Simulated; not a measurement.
**The pair H₂···BF₃: a pair, distance and angle**

A grid of calculations on the pair H₂···BF₃, to see where the energy is lowest and how it rises around there.

Computed with an electronic-structure code. Level: RHF/def2-SVPD.

## (1) Where the work starts

6 atoms, charge 0, spin multiplicity 1.

Atoms are counted from 1 here; the program's logs count them from 0.

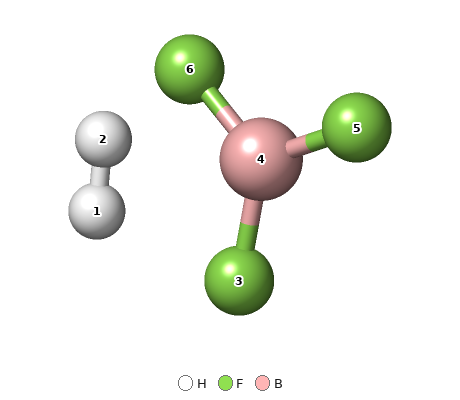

Start geometry, drawn with hydrogen white, fluorine green, boron pink; atoms are numbered from 1 in the order of the file.

As a file:

```
H     0.1902   -0.2321   -1.8142
H    -0.5612   -0.0897   -1.7513
F     1.4080   -0.0361    0.7476
B     0.0917    0.0797    0.8836
F    -0.6516   -1.0005    1.0928
F    -0.4772    1.2787    0.8416
```

This geometry comes from a loose relaxation at PBE in a small basis, which is not shown.

## (2) Geometry optimisation

input.yaml

```yaml
crystal:
  periodic: [false, false, false]
  atoms:
    - { symbol: H, position_ang: [0.190226, -0.232097, -1.814242] }
    - { symbol: H, position_ang: [-0.561184, -0.089681, -1.751327] }
    - { symbol: F, position_ang: [1.407977, -0.036055, 0.747602] }
    - { symbol: B, position_ang: [0.091724, 0.079652, 0.883566] }
    - { symbol: F, position_ang: [-0.651591, -1.000538, 1.092751] }
    - { symbol: F, position_ang: [-0.477152, 1.278719, 0.84155] }
basis:
  gaussian: { orbitals: def2-SVPD }
hamiltonian:
  xc: hf
output:
  forces: true
relax:
  f_tol: 0.003
  max_steps: 120
```

Run with:

```bash
$ dft run input.yaml --threads 1 --pin off --max-ram 2560MiB --backend cpu --events-out ev --progress --plain --runs-dir out
```

Standard output:

```text
Warning: RAYON_NUM_THREADS=1 ignored (pool sized by the plan → 1); use --threads N
The last accepted step is kept in <dir> (removed where the run ends without a failure and the disk answers)
Engine: dft, aarch64-unknown-linux-gnu
Functional definition: HF
  exchange = exact_x
  correlation = 0
1071 factors; integrals over basis functions are off by at most 2.7e-4 eV
mean field evaluation 1: about -8816.0117 eV, gradient 3.7e1 eV
mean field evaluation 2: about -8816.0835 eV, gradient 3.8e1 eV
mean field evaluation 4: about -8818.5377 eV, gradient 2.2e0 eV
mean field evaluation 8: about -8818.5604 eV, gradient 6.2e-2 eV
mean field -8818.56038904 eV, -324.0761168623 hartree, gradient 2.8e-5 eV, S^2 0.000000; 0 other end points of the search recorded, 0 dependent functions left out
the calculation of the forces begins
reference -8818.56038904 eV, -324.0761168623 hartree; 17, 17 occupied and 88, 88 virtual orbitals, 1071 factors
relax step   1: F+E_penalty+E_count = -8818.56038904 eV  Δ(F+E_penalty+E_count) = +0.000e0 eV  max|allowed force component| = 1.493e0 eV/Å  Δτ_max = 0.0000 Å  (32 SCF iters, accepted)
these checks for a lower state are left out or cut short: starts, cluster_reference, orbital_swaps, neighbouring_geometries, increment
1071 factors; integrals over basis functions are off by at most 2.7e-4 eV
mean field evaluation 16: about -8818.6248 eV, gradient 8.0e-4 eV
mean field -8818.62482787 eV, -324.0784849456 hartree, gradient 7.5e-5 eV, S^2 0.000000; 0 other end points of the search recorded, 0 dependent functions left out
the calculation of the forces begins
reference -8818.62482787 eV, -324.0784849456 hartree; 17, 17 occupied and 88, 88 virtual orbitals, 1071 factors
relax step   2: F+E_penalty+E_count = -8818.62482787 eV  Δ(F+E_penalty+E_count) = -6.444e-2 eV  max|allowed force component| = 5.422e-1 eV/Å  Δτ_max = 0.1930 Å  (29 SCF iters, accepted)
these checks for a lower state are left out or cut short: starts, cluster_reference, orbital_swaps, neighbouring_geometries, increment
1071 factors; integrals over basis functions are off by at most 2.8e-4 eV
mean field -8818.57936264 eV, -324.0768141292 hartree, gradient 7.2e-5 eV, S^2 0.000000; 0 other end points of the search recorded, 0 dependent functions left out
the calculation of the forces begins
reference -8818.57936264 eV, -324.0768141292 hartree; 17, 17 occupied and 88, 88 virtual orbitals, 1071 factors
relax step   3: F+E_penalty+E_count = -8818.57936264 eV  Δ(F+E_penalty+E_count) = +4.547e-2 eV  max|allowed force component| = 1.317e0 eV/Å  Δτ_max = 0.1398 Å  (29 SCF iters, rejected (line search))
these checks for a lower state are left out or cut short: starts, cluster_reference, orbital_swaps, neighbouring_geometries, increment
1071 factors; integrals over basis functions are off by at most 2.8e-4 eV
mean field evaluation 32: about -8818.6396 eV, gradient 1.6e-5 eV
mean field -8818.63963261 eV, -324.0790290098 hartree, gradient 7.4e-5 eV, S^2 0.000000; 0 other end points of the search recorded, 0 dependent functions left out
the calculation of the forces begins
reference -8818.63963261 eV, -324.0790290098 hartree; 17, 17 occupied and 88, 88 virtual orbitals, 1071 factors
relax step   4: F+E_penalty+E_count = -8818.63963261 eV  Δ(F+E_penalty+E_count) = -1.480e-2 eV  max|allowed force component| = 2.064e-1 eV/Å  Δτ_max = 0.0285 Å  (30 SCF iters, accepted)
these checks for a lower state are left out or cut short: starts, cluster_reference, orbital_swaps, neighbouring_geometries, increment
1071 factors; integrals over basis functions are off by at most 2.8e-4 eV
mean field -8818.64022907 eV, -324.0790509291 hartree, gradient 7.5e-5 eV, S^2 0.000000; 0 other end points of the search recorded, 0 dependent functions left out
the calculation of the forces begins
reference -8818.64022907 eV, -324.0790509291 hartree; 17, 17 occupied and 88, 88 virtual orbitals, 1071 factors
relax step   5: F+E_penalty+E_count = -8818.64022907 eV  Δ(F+E_penalty+E_count) = -5.965e-4 eV  max|allowed force component| = 1.201e-1 eV/Å  Δτ_max = 0.0149 Å  (29 SCF iters, accepted)
these checks for a lower state are left out or cut short: starts, cluster_reference, orbital_swaps, neighbouring_geometries, increment
1071 factors; integrals over basis functions are off by at most 2.8e-4 eV
mean field -8818.64052254 eV, -324.0790617142 hartree, gradient 7.5e-5 eV, S^2 0.000000; 0 other end points of the search recorded, 0 dependent functions left out
the calculation of the forces begins
reference -8818.64052254 eV, -324.0790617142 hartree; 17, 17 occupied and 88, 88 virtual orbitals, 1071 factors
relax step   6: F+E_penalty+E_count = -8818.64052254 eV  Δ(F+E_penalty+E_count) = -2.935e-4 eV  max|allowed force component| = 3.406e-3 eV/Å  Δτ_max = 0.0130 Å  (30 SCF iters, accepted)
these checks for a lower state are left out or cut short: starts, cluster_reference, orbital_swaps, neighbouring_geometries, increment
1071 factors; integrals over basis functions are off by at most 2.8e-4 eV
mean field -8818.64053100 eV, -324.0790620250 hartree, gradient 7.5e-5 eV, S^2 0.000000; 0 other end points of the search recorded, 0 dependent functions left out
the calculation of the forces begins
reference -8818.64053100 eV, -324.0790620250 hartree; 17, 17 occupied and 88, 88 virtual orbitals, 1071 factors
relax step   7: F+E_penalty+E_count = -8818.64053100 eV  Δ(F+E_penalty+E_count) = -8.457e-6 eV  max|allowed force component| = 4.539e-3 eV/Å  Δτ_max = 0.0046 Å  (30 SCF iters, accepted)
these checks for a lower state are left out or cut short: starts, cluster_reference, orbital_swaps, neighbouring_geometries, increment
1071 factors; integrals over basis functions are off by at most 2.8e-4 eV
mean field -8818.64053368 eV, -324.0790621235 hartree, gradient 7.5e-5 eV, S^2 0.000000; 0 other end points of the search recorded, 0 dependent functions left out
the calculation of the forces begins
reference -8818.64053368 eV, -324.0790621235 hartree; 17, 17 occupied and 88, 88 virtual orbitals, 1071 factors
relax step   8: F+E_penalty+E_count = -8818.64053368 eV  Δ(F+E_penalty+E_count) = -2.679e-6 eV  max|allowed force component| = 7.824e-4 eV/Å  Δτ_max = 0.0039 Å  (30 SCF iters, accepted)
1071 factors; integrals over basis functions are off by at most 2.8e-4 eV
mean field evaluation 64: about -8818.6390 eV, gradient 9.9e-1 eV
mean field -8818.64053368 eV, -324.0790621235 hartree, gradient 7.5e-5 eV, S^2 0.000000; 1 other end points of the search recorded, 0 dependent functions left out
the calculation of the forces begins
reference -8818.64053368 eV, -324.0790621235 hartree; 17, 17 occupied and 88, 88 virtual orbitals, 1071 factors
Total energy: -8818.64053368 eV, -324.0790621235 hartree
Atom 0 at     0.161107    -0.249426    -1.997793 Å, force    -0.000721     0.000057     0.000042 eV/Å
Atom 1 at    -0.570156    -0.110425    -1.934084 Å, force     0.000750    -0.000233    -0.000068 eV/Å
Atom 2 at     1.389800    -0.024293     0.840429 Å, force    -0.000009     0.000571    -0.000046 eV/Å
Atom 3 at     0.101889     0.089671     0.979616 Å, force    -0.000700    -0.000782    -0.000029 eV/Å
Atom 4 at    -0.627329    -0.969227     1.172882 Å, force     0.000118     0.000307    -0.000162 eV/Å
Atom 5 at    -0.455312     1.263699     0.938850 Å, force     0.000560     0.000079     0.000263 eV/Å
Dipole moment:    -0.002667    -0.002525    -0.028183 e Å
```

It took 14 s on 1 thread of Arm Neoverse V2, shared host; peak memory 0.18 GiB.

The steps of the relaxation: (the energy doesn't fall at every step)

```
step  energy from step 1 (eV)  largest force component (eV/Å)
   1                   0.0000                          1.4932
   2                  -0.0644                          0.5422
   3                  -0.0190                          1.3171
   4                  -0.0792                          0.2064
   5                  -0.0798                          0.1201
   6                  -0.0801                          0.0034
   7                  -0.0801                          0.0045
   8                  -0.0801                          0.0008
```

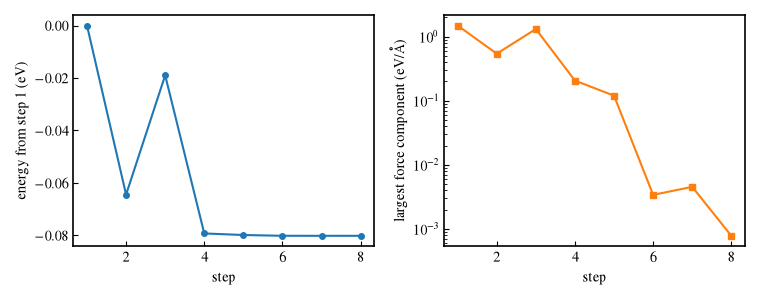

Energy and largest force along the relaxation.

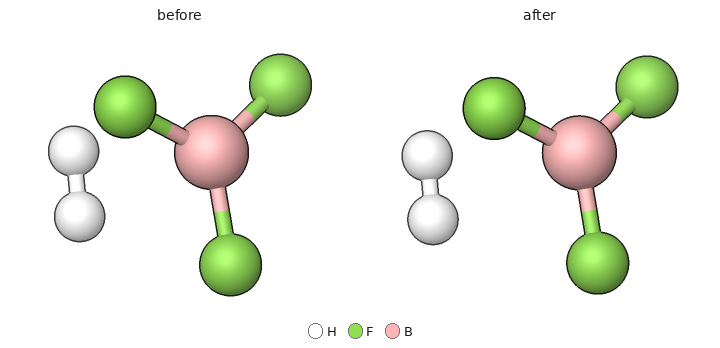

Before and after, at one scale.

Distances of close pairs at the start and the end, largest changes first:

```
 bond  before (Å)  after (Å)  change (Å)
F3–B4       1.328      1.300      -0.028
B4–F5       1.328      1.300      -0.028
B4–F6       1.328      1.300      -0.028
H1–H2       0.767      0.747      -0.020
```

## (3) Reference: BF3 by itself, as typed

input.yaml

```yaml
crystal:
  periodic: [false, false, false]
  atoms:
    - { symbol: F, position_ang: [1.3898, -0.024293, 0.840429] }
    - { symbol: B, position_ang: [0.101889, 0.089671, 0.979616] }
    - { symbol: F, position_ang: [-0.627329, -0.969227, 1.172882] }
    - { symbol: F, position_ang: [-0.455312, 1.263699, 0.93885] }
basis:
  gaussian: { orbitals: def2-SVPD }
hamiltonian:
  xc: hf
output:
  forces: true
```

Run with:

```bash
$ dft run input.yaml --threads 1 --pin off --max-ram 2560MiB --backend cpu --events-out ev --progress --plain --runs-dir out
```

Standard output:

```text
Warning: RAYON_NUM_THREADS=1 ignored (pool sized by the plan → 1); use --threads N
[... 4 set-up lines as earlier in the session ...]
862 factors; integrals over basis functions are off by at most 3.9e-4 eV
mean field evaluation 1: about -8785.6883 eV, gradient 3.7e1 eV
mean field evaluation 2: about -8785.6916 eV, gradient 3.7e1 eV
mean field evaluation 4: about -8787.8864 eV, gradient 2.0e0 eV
mean field evaluation 8: about -8787.8960 eV, gradient 6.6e-2 eV
mean field -8787.89604092 eV, -322.9492228539 hartree, gradient 1.4e-5 eV, S^2 0.000000; 0 other end points of the search recorded, 0 dependent functions left out
the calculation of the forces begins
reference -8787.89604092 eV, -322.9492228539 hartree; 16, 16 occupied and 73, 73 virtual orbitals, 862 factors
Total energy: -8787.89604092 eV, -322.9492228539 hartree
Atom 0 at     1.389800    -0.024293     0.840429 Å, force    -0.019894     0.000031    -0.025042 eV/Å
Atom 1 at     0.101889     0.089671     0.979616 Å, force     0.017932     0.007429     0.079357 eV/Å
Atom 2 at    -0.627329    -0.969227     1.172882 Å, force     0.000047    -0.001549    -0.027252 eV/Å
Atom 3 at    -0.455312     1.263699     0.938850 Å, force     0.001914    -0.005911    -0.027064 eV/Å
Dipole moment:    -0.000722    -0.000463    -0.005273 e Å
```

Run time: 0.85 s. Hardware: 1 thread of Arm Neoverse V2, shared host; peak memory 0.13 GiB.

## (4) Reference: H₂ by itself, as typed

input.yaml

```yaml
crystal:
  periodic: [false, false, false]
  atoms:
    - { symbol: H, position_ang: [0.161107, -0.249426, -1.997793] }
    - { symbol: H, position_ang: [-0.570156, -0.110425, -1.934084] }
basis:
  gaussian: { orbitals: def2-SVPD }
hamiltonian:
  xc: hf
output:
  forces: true
```

Run with:

```bash
$ dft run input.yaml --threads 1 --pin off --max-ram 2560MiB --backend cpu --events-out ev --progress --plain --runs-dir out
```

Standard output:

```text
Warning: RAYON_NUM_THREADS=1 ignored (pool sized by the plan → 1); use --threads N
[... 4 set-up lines as earlier in the session ...]
128 factors; their error is unknown
mean field evaluation 1: about -30.6487 eV, gradient 3.7e0 eV
mean field evaluation 2: about -30.7187 eV, gradient 6.7e-1 eV
mean field evaluation 4: about -30.7201 eV, gradient 4.2e-2 eV
mean field evaluation 8: about -30.6476 eV, gradient 3.7e0 eV
mean field -30.72006175 eV, -1.1289414466 hartree, gradient 1.6e-5 eV, S^2 0.000000; 0 other end points of the search recorded, 0 dependent functions left out
the calculation of the forces begins
reference -30.72006175 eV, -1.1289414466 hartree; 1, 1 occupied and 15, 15 virtual orbitals, 128 factors
Total energy: -30.72006175 eV, -1.1289414466 hartree
Atom 0 at     0.161107    -0.249426    -1.997793 Å, force     0.006512    -0.001238    -0.000567 eV/Å
Atom 1 at    -0.570156    -0.110425    -1.934084 Å, force    -0.006512     0.001238     0.000567 eV/Å
Dipole moment:    -0.000000     0.000000     0.000000 e Å
```

It took 0.04 s on 1 thread of Arm Neoverse V2, shared host; peak memory 0.056 GiB.

## (5) The grid

- distance B4···H2: 15 values from 2.517 to 5.117 Å
- turn of H1, H2 about B4: 15 values from −60.0 to 60.0 °

Nothing else is relaxed (both partners rigid). Energies count from the two partners far apart, frozen as in the relaxed pair, each in its own basis (no counterpoise correction). Points are written as (first, second).

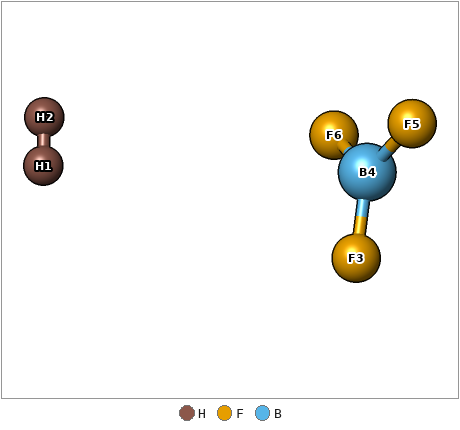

The geometry at (4.861 Å, −25.7°).

Of the runs on the grid, 3 are shown in the steps below; the others differ only in the two coordinates.

## (6) Point (4.861 Å, −25.7°)

input.yaml

```yaml
crystal:
  periodic: [false, false, false]
  atoms:
    - { symbol: H, position_ang: [0.338981, 1.649558, -3.580664] }
    - { symbol: H, position_ang: [-0.384135, 1.831019, -3.53268] }
    - { symbol: F, position_ang: [1.3898, -0.024293, 0.840429] }
    - { symbol: B, position_ang: [0.101889, 0.089671, 0.979616] }
    - { symbol: F, position_ang: [-0.627329, -0.969227, 1.172882] }
    - { symbol: F, position_ang: [-0.455312, 1.263699, 0.93885] }
basis:
  gaussian: { orbitals: def2-SVPD }
hamiltonian:
  xc: hf
output:
  forces: true
```

Run with:

```bash
$ dft run input.yaml --threads 1 --pin off --max-ram 2560MiB --backend cpu --events-out ev --progress --plain --runs-dir out
```

Standard output:

```text
Warning: RAYON_NUM_THREADS=1 ignored (pool sized by the plan → 1); use --threads N
[... 4 set-up lines as earlier in the session ...]
1020 factors; integrals over basis functions are off by at most 1.3e-3 eV
mean field evaluation 1: about -8816.2733 eV, gradient 3.7e1 eV
mean field evaluation 2: about -8816.3163 eV, gradient 3.7e1 eV
mean field evaluation 4: about -8818.6029 eV, gradient 2.1e0 eV
mean field evaluation 8: about -8818.6198 eV, gradient 6.8e-2 eV
mean field -8818.61978730 eV, -324.0782997081 hartree, gradient 1.2e-5 eV, S^2 0.000000; 0 other end points of the search recorded, 0 dependent functions left out
the calculation of the forces begins
reference -8818.61978730 eV, -324.0782997081 hartree; 17, 17 occupied and 88, 88 virtual orbitals, 1020 factors
Total energy: -8818.61978730 eV, -324.0782997081 hartree
Atom 0 at     0.338981     1.649558    -3.580664 Å, force     0.011267    -0.003519    -0.000301 eV/Å
Atom 1 at    -0.384135     1.831019    -3.532680 Å, force    -0.010808     0.001797     0.003665 eV/Å
Atom 2 at     1.389800    -0.024293     0.840429 Å, force    -0.017968    -0.000576    -0.023782 eV/Å
Atom 3 at     0.101889     0.089671     0.979616 Å, force     0.016667     0.009998     0.070374 eV/Å
Atom 4 at    -0.627329    -0.969227     1.172882 Å, force    -0.000156    -0.001749    -0.025954 eV/Å
Atom 5 at    -0.455312     1.263699     0.938850 Å, force     0.000999    -0.005950    -0.024003 eV/Å
Dipole moment:    -0.000860     0.001890    -0.008161 e Å
```

It took 1.2 s on 1 thread of Arm Neoverse V2, shared host; peak memory 0.16 GiB.

On the map this point reads −0.36 kJ/mol.

## (7) Point (2.967 Å, 0.0°)

Changes to input.yaml since step 6:

```diff
@@ -3,4 +3,4 @@
   atoms:
-    - { symbol: H, position_ang: [0.338981, 1.649558, -3.580664] }
-    - { symbol: H, position_ang: [-0.384135, 1.831019, -3.53268] }
+    - { symbol: H, position_ang: [0.167809, -0.24743, -1.968736] }
+    - { symbol: H, position_ang: [-0.563454, -0.10843, -1.905027] }
     - { symbol: F, position_ang: [1.3898, -0.024293, 0.840429] }
```

Run with:

```bash
$ dft run input.yaml --threads 1 --pin off --max-ram 2560MiB --backend cpu --events-out ev --progress --plain --runs-dir out
```

Standard output:

```text
Warning: RAYON_NUM_THREADS=1 ignored (pool sized by the plan → 1); use --threads N
[... 4 set-up lines as earlier in the session ...]
1020 factors; integrals over basis functions are off by at most 1.3e-3 eV
mean field evaluation 1: about -8816.2708 eV, gradient 3.7e1 eV
mean field evaluation 2: about -8816.3120 eV, gradient 3.7e1 eV
mean field evaluation 4: about -8818.6233 eV, gradient 2.1e0 eV
mean field evaluation 8: about -8818.6404 eV, gradient 6.6e-2 eV
mean field -8818.64045566 eV, -324.0790592562 hartree, gradient 1.1e-5 eV, S^2 0.000000; 0 other end points of the search recorded, 0 dependent functions left out
the calculation of the forces begins
reference -8818.64045566 eV, -324.0790592562 hartree; 17, 17 occupied and 88, 88 virtual orbitals, 1020 factors
Total energy: -8818.64045566 eV, -324.0790592562 hartree
Atom 0 at     0.167809    -0.247430    -1.968736 Å, force    -0.003298     0.000323    -0.001691 eV/Å
Atom 1 at    -0.563454    -0.108430    -1.905027 Å, force     0.002606    -0.000888    -0.002686 eV/Å
Atom 2 at     1.389800    -0.024293     0.840429 Å, force     0.001608     0.000685     0.002438 eV/Å
Atom 3 at     0.101889     0.089671     0.979616 Å, force    -0.001168    -0.001086    -0.002566 eV/Å
Atom 4 at    -0.627329    -0.969227     1.172882 Å, force    -0.000105     0.000075     0.002070 eV/Å
Atom 5 at    -0.455312     1.263699     0.938850 Å, force     0.000357     0.000890     0.002435 eV/Å
Dipole moment:    -0.002637    -0.002604    -0.028911 e Å
```

Wall time 1.3 s (1 thread of Arm Neoverse V2, shared host); peak memory 0.17 GiB.

That is −2.3 kJ/mol from the zero.

## (8) The run at (2.517 Å, −17.1°)

Changes to input.yaml since step 7:

```diff
@@ -3,4 +3,4 @@
   atoms:
-    - { symbol: H, position_ang: [0.167809, -0.24743, -1.968736] }
-    - { symbol: H, position_ang: [-0.563454, -0.10843, -1.905027] }
+    - { symbol: H, position_ang: [0.463491, 0.477777, -1.499308] }
+    - { symbol: H, position_ang: [-0.262958, 0.644475, -1.448216] }
     - { symbol: F, position_ang: [1.3898, -0.024293, 0.840429] }
```

Run with:

```bash
$ dft run input.yaml --threads 1 --pin off --max-ram 2560MiB --backend cpu --events-out ev --progress --plain --runs-dir out
```

Standard output:

```text
Warning: RAYON_NUM_THREADS=1 ignored (pool sized by the plan → 1); use --threads N
[... 4 set-up lines as earlier in the session ...]
1020 factors; integrals over basis functions are off by at most 1.3e-3 eV
mean field evaluation 1: about -8816.1706 eV, gradient 3.7e1 eV
mean field evaluation 2: about -8816.2122 eV, gradient 3.7e1 eV
mean field evaluation 4: about -8818.5525 eV, gradient 2.1e0 eV
mean field evaluation 8: about -8818.5701 eV, gradient 6.3e-2 eV
mean field -8818.57016247 eV, -324.0764760293 hartree, gradient 1.1e-5 eV, S^2 0.000000; 0 other end points of the search recorded, 0 dependent functions left out
the calculation of the forces begins
reference -8818.57016247 eV, -324.0764760293 hartree; 17, 17 occupied and 88, 88 virtual orbitals, 1020 factors
Total energy: -8818.57016247 eV, -324.0764760293 hartree
Atom 0 at     0.463491     0.477777    -1.499308 Å, force    -0.110757    -0.008010    -0.134000 eV/Å
Atom 1 at    -0.262958     0.644475    -1.448216 Å, force     0.096272    -0.038694    -0.169943 eV/Å
Atom 2 at     1.389800    -0.024293     0.840429 Å, force     0.052730    -0.023148     0.111312 eV/Å
Atom 3 at     0.101889     0.089671     0.979616 Å, force     0.007422     0.034889    -0.029523 eV/Å
Atom 4 at    -0.627329    -0.969227     1.172882 Å, force    -0.005850    -0.011268    -0.004980 eV/Å
Atom 5 at    -0.455312     1.263699     0.938850 Å, force    -0.039817     0.046231     0.227134 eV/Å
Dipole moment:     0.002746     0.013441    -0.033266 e Å
```

Run time: 1.3 s. Hardware: 1 thread of Arm Neoverse V2, shared host; peak memory 0.17 GiB.

That is 4.4 kJ/mol from the zero.

(Continued in part 2 of 2.)
